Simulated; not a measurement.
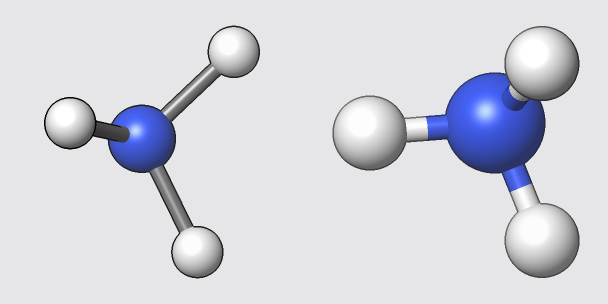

Both panels show the same species. Colours: nitrogen blue, hydrogen white.

Question: Give the formula.

Answer: NH3, 4 atoms: 1 nitrogen and 3 hydrogen.

Question: How many atoms are distinct by symmetry?

Answer: 2: 1 N, 3 H.

Question: Count the bonded pairs by element.

Answer: 3 N–H. Sticks follow a distance rule.

Question: Give the symmetry (Schoenflies symbol).

Answer: C3v.

More results for the same structure follow; atom numbers are the same in all pictures, views and colours differ. Computed geometry: PBE0-D4/def2-TZVP optimisation.

### Geometry

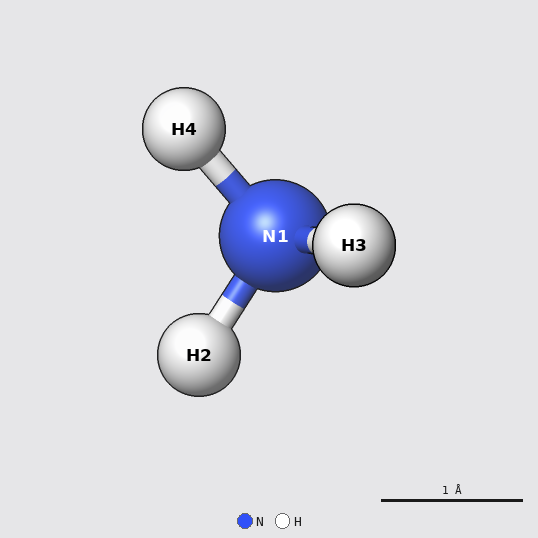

The atoms are numbered.

Which atoms are bonded, and how long are the bonds?

```
 bond  length (Å)
N1–H2       1.013
N1–H3       1.013
N1–H4       1.013
```

### Charges

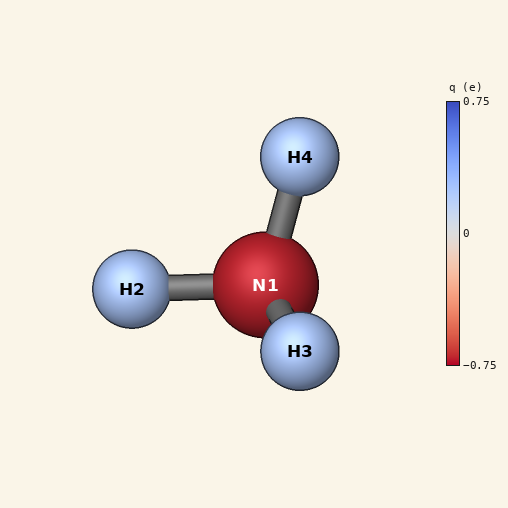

Atoms are coloured by their Mulliken charges. Method: RKS PBE0-D4/def2-TZVP.

List the Mulliken charges.

| atom | value (e) |
| --- | --- |
| N1 | −0.70 |
| H2 | 0.23 |
| H3 | 0.23 |
| H4 | 0.23 |

### Thermal motion

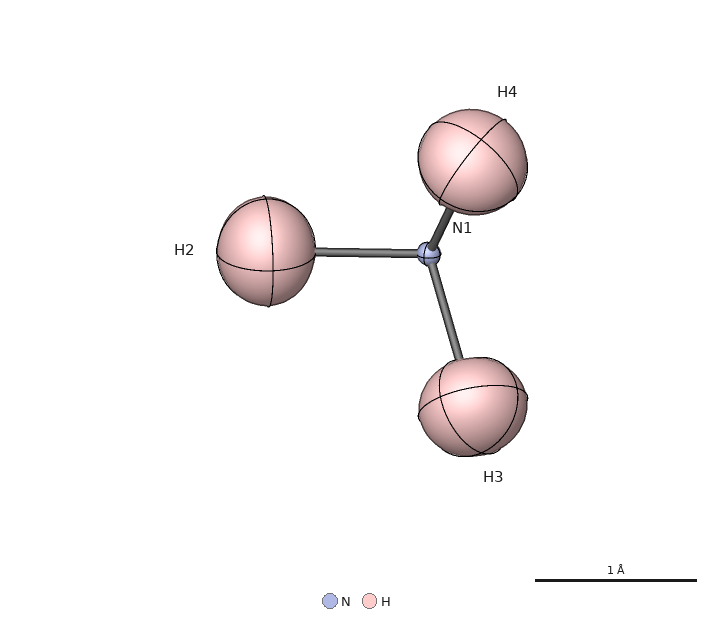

Displacement ellipsoids at the 50 % level, enlarged 3 times, from the internal vibrations of the free molecule (harmonic, no overall translation or rotation; no half-axis is drawn under 0.075 Å). Vibrations computed with RKS PBE0-D4/def2-TZVP. Temperature: 0 K (zero-point motion alone).

Give the displacement parameters, one line for each set of equivalent atoms.

| atom | U_eq (Å²) | rms amplitudes (Å) |
| --- | --- | --- |
| N1 | 0.00011 | 0.008, 0.008, 0.014 |
| H2, H3, H4 | 0.0051 | 0.066, 0.073, 0.074 |

### Electronic properties

Level of theory: RKS PBE0-D4/def2-TZVPP.

Predict the main results.

- HOMO energy (Kohn–Sham orbital): −7.58 eV
- LUMO energy (Kohn–Sham orbital): 1.03 eV
- HOMO–LUMO gap: 8.61 eV

Mulliken values depend strongly on the basis set and can even reverse the polarity of a bond.

Wall times with 4 atoms in the input: PBE0-D4/def2-TZVPP, 0.2 s; PBE0-D4/def2-TZVP relaxation, 0.75 s; PBE0-D4/def2-TZVP vibrational analysis, 1.4 s. They ran on 4 threads of Arm Neoverse V1. Launch command: `dft run in.yaml --threads 4 --pin off --events-out ev --progress --plain --max-ram 9574MiB`. The times give a sense of scale, and aren't a controlled comparison. The hosts were shared, and the program was a development build.
